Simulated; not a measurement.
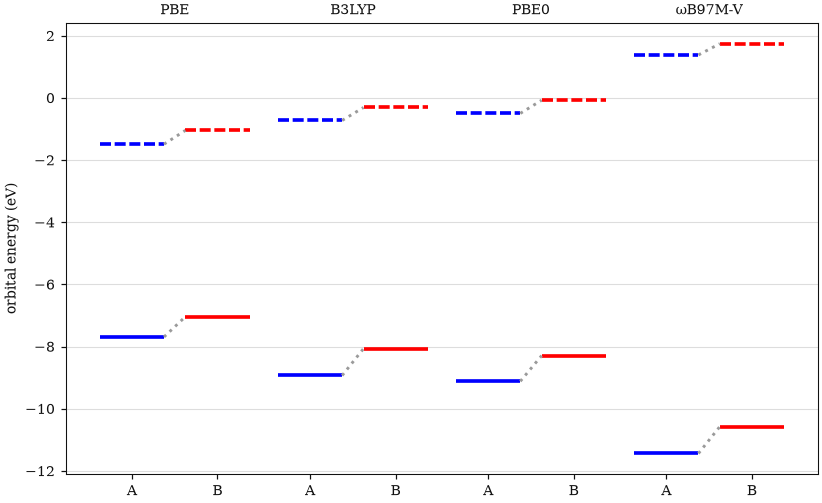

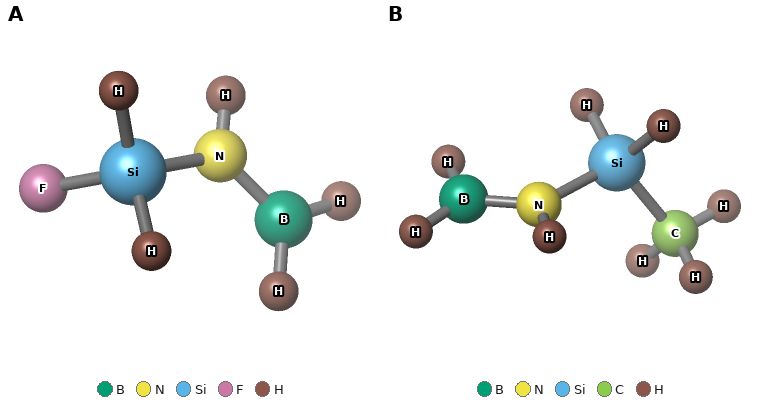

One change: A, BSiNH₅F (SMILES BN[SiH2]F), becomes B, CH₈BNSi (SMILES BN[SiH2]C). F on Si is replaced by CH₃. HOMO (solid) and LUMO (dashed) computed in def2-TZVPP at PBE0-D4/def2-TZVP geometries, both minima by their frequencies, gas phase. Empty levels above zero depend strongly on the basis.

> What does the change do to HOMO and LUMO?

PBE: the HOMO rises by 0.65 eV, the LUMO rises by 0.44 eV, and the separation goes from 6.20 to 5.99 eV. B3LYP: the HOMO rises by 0.87 eV, the LUMO rises by 0.42 eV, and the separation goes from 8.21 to 7.76 eV. PBE0: the HOMO rises by 0.83 eV, the LUMO rises by 0.42 eV, and the separation goes from 8.62 to 8.22 eV. ωB97M-V: the HOMO rises by 0.87 eV, the LUMO rises by 0.36 eV, and the separation goes from 12.82 to 12.32 eV.

> Do the functionals agree on the effect?

They agree on the direction for both levels; the HOMO shift lies between 0.65 and 0.87 eV and the LUMO shift between 0.36 and 0.44 eV, while the separations themselves differ by up to 6.6 eV between functionals.

Note: one conformer of each flexible molecule.
